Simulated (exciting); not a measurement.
## YTi: 7 runs along one coordinate

System: YTi (Fm-3m, 2 atoms in the cell).
Method: Kohn-Sham DFT of a periodic cell, PBE, all-electron LAPW+lo, shipped species files, no spin polarisation (exciting sodium).

The 7 runs differ only in the geometry, by an even scaling of the cell at fixed fractional positions. The structure was made by swapping elements on the sites of another compound; it need not be a known phase.

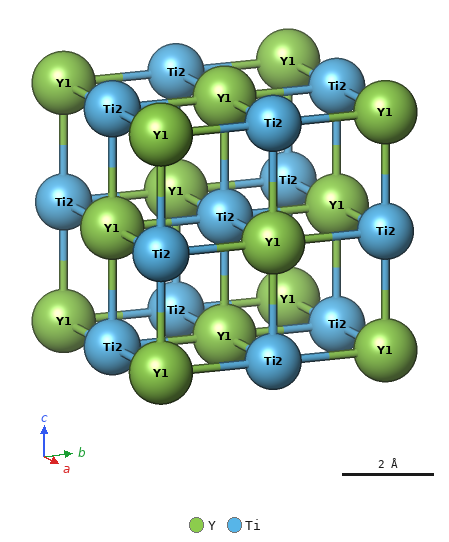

Figure 1. The structure of run 4 (ball-and-stick view of the cell 4 times as large as that of the calculation, set on its symmetry axes, seen slightly off an axis; atoms are numbered from 1 in the order of the input). An atom can appear more than once, as a periodic image.

**Input of run 4**
```
<input>
  <title>YTi</title>
  <structure speciespath="./" tshift="false">
    <crystal scale="1">
      <basevect>0.000000000000 5.121630701699 5.121630701699</basevect>
      <basevect>5.121630701699 0.000000000000 5.121630701699</basevect>
      <basevect>5.121630701699 5.121630701699 0.000000000000</basevect>
    </crystal>
    <species speciesfile="Y.xml" rmt="2.3">
      <atom coord="0.000000000000 0.000000000000 0.000000000000"/>
    </species>
    <species speciesfile="Ti.xml" rmt="2">
      <atom coord="0.500000000000 0.500000000000 0.500000000000"/>
    </species>
  </structure>
  <groundstate do="fromscratch" ngridk="9 9 9" rgkmax="9" gmaxvr="14" lmaxapw="10" lmaxmat="10" lmaxvr="8" xctype="GGA_PBE" stype="Fermi Dirac" swidth="0.00183747" nempty="18" ValenceRelativity="iora*" epsengy="1e-05" epspot="1e-05" maxscl="60" tforce="true" outputlevel="normal"/>
  <properties>
    <chargedensityplot>
      <plot3d>
        <box grid="20 20 20">
          <origin coord="0 0 0"/>
          <point coord="1 0 0"/>
          <point coord="0 1 0"/>
          <point coord="0 0 1"/>
        </box>
      </plot3d>
    </chargedensityplot>
    <elfplot>
      <plot3d>
        <box grid="20 20 20">
          <origin coord="0 0 0"/>
          <point coord="1 0 0"/>
          <point coord="0 1 0"/>
          <point coord="0 0 1"/>
        </box>
      </plot3d>
    </elfplot>
    <exccplot>
      <plot3d>
        <box grid="20 20 20">
          <origin coord="0 0 0"/>
          <point coord="1 0 0"/>
          <point coord="0 1 0"/>
          <point coord="0 0 1"/>
        </box>
      </plot3d>
    </exccplot>
  </properties>
</input>
```

Command:
```bash
OMP_NUM_THREADS=1 exciting_smp
```

Lattice vectors (Å) and fractional positions of run 4:
```
   0.000000    2.710250    2.710250
   2.710250    0.000000    2.710250
   2.710250    2.710250    0.000000
Y   0.000000  0.000000  0.000000
Ti  0.500000  0.500000  0.500000
```

Run 3 has the same physical settings and fractional positions; its lattice vectors (Å) are:
```
   0.000000    2.692060    2.692060
   2.692060    0.000000    2.692060
   2.692060    2.692060    0.000000
```

**Results, with one run withheld**

| run | volume per atom (Å³) | free energy per atom, from the lowest run given (meV) |
| --- | --- | --- |
| 1 | 18.714 | 267.07 |
| 2 | 19.112 | 210.17 |
| 3 | 19.510 | ? |
| 4 | 19.908 | 112.35 |
| 5 | 20.306 | 70.77 |
| 6 | 20.704 | 33.41 |
| 7 | 21.103 | 0.00 |

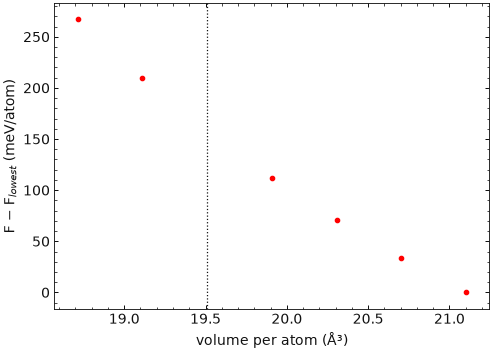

Figure 2. Free energy per atom of the runs given; the dotted line marks run 3.

Fit the runs given and predict run 3.

A cubic polynomial in V^(−2/3) (the Birch–Murnaghan form), fitted to the 6 runs given, misses them by at most 0.04 meV per atom. With x = V^(−2/3) − 0.13597 Å⁻², it reads F = 108.32 + 24048 x + 4.8925e+05 x² − 6.8066e+05 x³ (meV per atom). At run 3 it gives 158.73 meV per atom, and the run itself gives 158.69. The fit has no minimum inside this range.

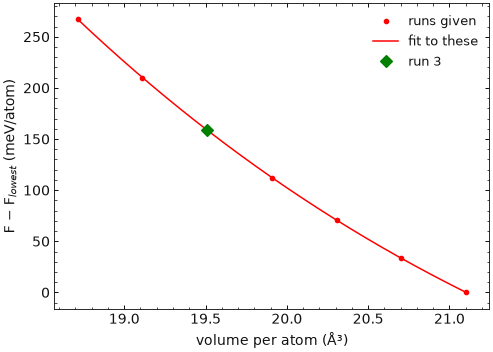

Figure 3. The fit and the withheld run.

**Some lines of the output (run 3)**
```
[...]
 DOS at Fermi energy (states/Ha/cell)       :       117.79823253
 Absolute change in total energy   (target) :  0.121601E-03  ( 0.100000E-04)
 Total energy                               :     -4239.43161520
 Fermi energy                               :         0.38783345
 DOS at Fermi energy (states/Ha/cell)       :       117.79824385
 Absolute change in total energy   (target) :  0.261186E-04  ( 0.100000E-04)
 Total energy                               :     -4239.43161183
 DOS at Fermi energy (states/Ha/cell)       :       117.79822950
 Absolute change in total energy   (target) :  0.337101E-05  ( 0.100000E-04)
 Total energy                               :     -4239.43161268
 DOS at Fermi energy (states/Ha/cell)       :       117.79823136
 Absolute change in total energy   (target) :  0.858897E-06  ( 0.100000E-04)
 Total energy                               :     -4239.43161264
 DOS at Fermi energy (states/Ha/cell)       :       117.79823089
```

Wall-clock times with 2 atoms in the input: PBE equation of state (6 runs), 1.8 to 2.2 min each; PBE single point, 2.5 min. They ran on one thread of Arm Neoverse V2. This isn't a like-for-like benchmark. The hosts were shared, so the times are rough.
